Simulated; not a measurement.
# C$_{2}$H$_{6}$OSi (SMILES C[SiH2]C=O): what the fields show

Input file:

```
crystal:
  periodic: [false, false, false]
  atoms:
    - {symbol: C, position_ang: [-0.937126, -0.566359, -0.936431]}
    - {symbol: Si, position_ang: [-0.300540, 0.187770, 0.639859]}
    - {symbol: C, position_ang: [1.592550, 0.503918, 0.485056]}
    - {symbol: O, position_ang: [2.209168, 0.226124, -0.513810]}
    - {symbol: H, position_ang: [-0.425095, -1.509246, -1.138875]}
    - {symbol: H, position_ang: [-0.751221, 0.103114, -1.778708]}
    - {symbol: H, position_ang: [-2.010096, -0.759358, -0.875975]}
    - {symbol: H, position_ang: [-0.495923, -0.696662, 1.823075]}
    - {symbol: H, position_ang: [-0.934715, 1.500164, 0.949398]}
    - {symbol: H, position_ang: [2.136200, 0.959334, 1.349310]}
basis:
  gaussian: {orbitals: def2-TZVPP}
hamiltonian: {xc: pbe0, dispersion: d4}
output: {orbitals: {seedname: orbitals}}
```

Launched as:

```sh
dft run in.yaml --threads 2 --pin off --events-out ev --progress --plain --max-ram 4352MiB
```

Geometry: PBE0-D4/def2-TZVP.

All numbers below come from RKS PBE0-D4/def2-TZVPP.

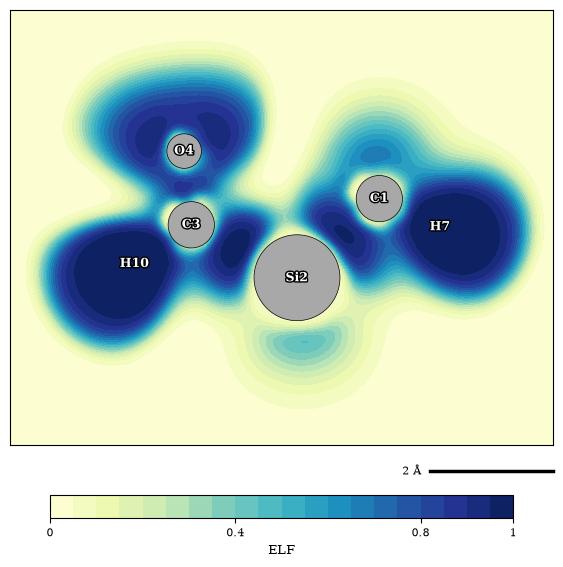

Figure 1. Electron localisation function on the plane of atoms Si2, C3 and O4. Grey discs cover the atomic cores.

Read the bonding off the picture.

Answer. The section cuts through C, Si, O and H sites. C–O (1.21 Å): the ELF peaks at about 0.85 between the atoms (a multiple bond). C–Si (1.86 Å): the ELF peaks at about 0.95 between the atoms (a shared electron pair). C–H (1.09 Å): the ELF climbs to about 1 towards the hydrogen, as it does in any bond to H (a covalent bond by its length). C–Si (1.93 Å): the ELF peaks at about 1 between the atoms, as expected for a shared electron pair. The ELF also peaks beside O4, away from the bonds: lone-pair regions.

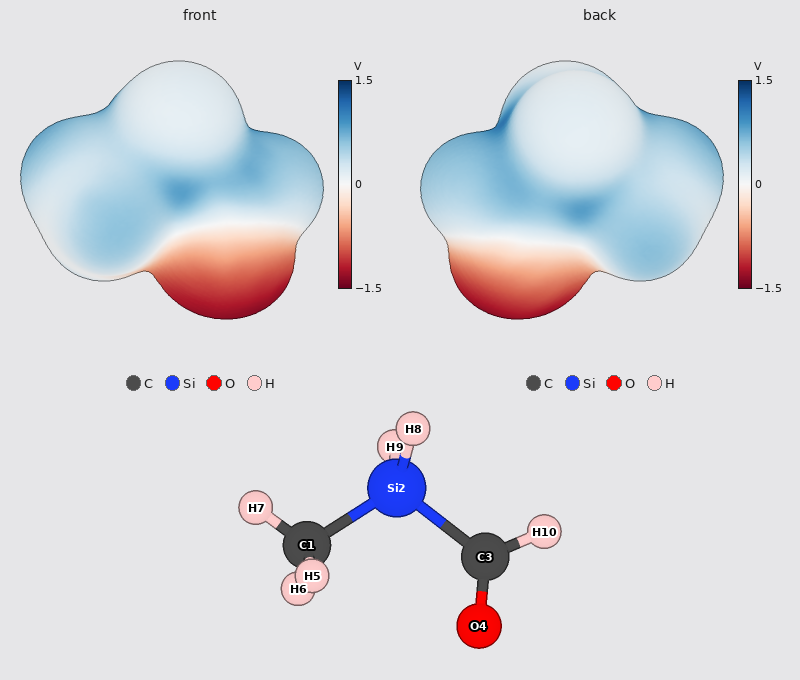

Figure 2. The molecular electrostatic potential painted on the density surface at 0.001 e/bohr³, seen from the front and from behind; the colour scale runs from red (negative) to blue (positive). The bare structure is drawn below in the same view.

Describe the electrostatic potential map.

Answer. The most negative region (about −1.3 V) lies over O4, the most positive (about +1.0 V) over Si2. O4 is a likely acceptor of a hydrogen bond.

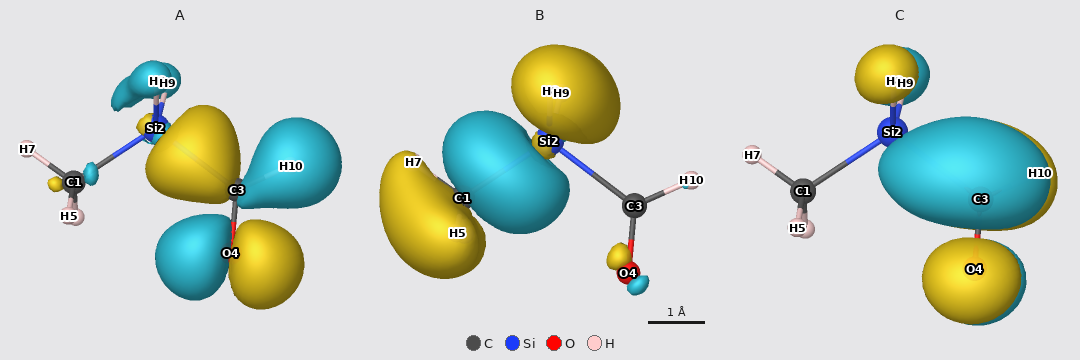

Figure 3. Three frontier orbitals at ±0.1 Å⁻³ᐟ² (yellow and cyan are the two phases), in no order.

Order the three orbitals by energy and name them.

Answer. B is the HOMO−1 (−9.53 eV). Its weight (Hirshfeld) is mainly on C1 (about 40 %), Si2 (about 30 %), H8 (about 5 %) and H9 (about 5 %). A is the HOMO (−6.94 eV). It lies mainly on O4 (about 50 %), C3 (about 20 %), Si2 (about 15 %) and H10 (about 10 %). C is the LUMO (−1.45 eV). Its weight (Hirshfeld) is mainly on C3 (about 45 %), O4 (about 30 %) and Si2 (about 15 %); π-antibonding (π*) across C3–O4.

What is the HOMO–LUMO gap?

Answer. 5.49 eV between the orbital energies.

The PBE0-D4/def2-TZVPP single point behind this (10 atoms in its input) needed 3.4 s of wall time on 2 threads of Arm Neoverse V2. The host was shared, so the time is rough. The program was a development build.
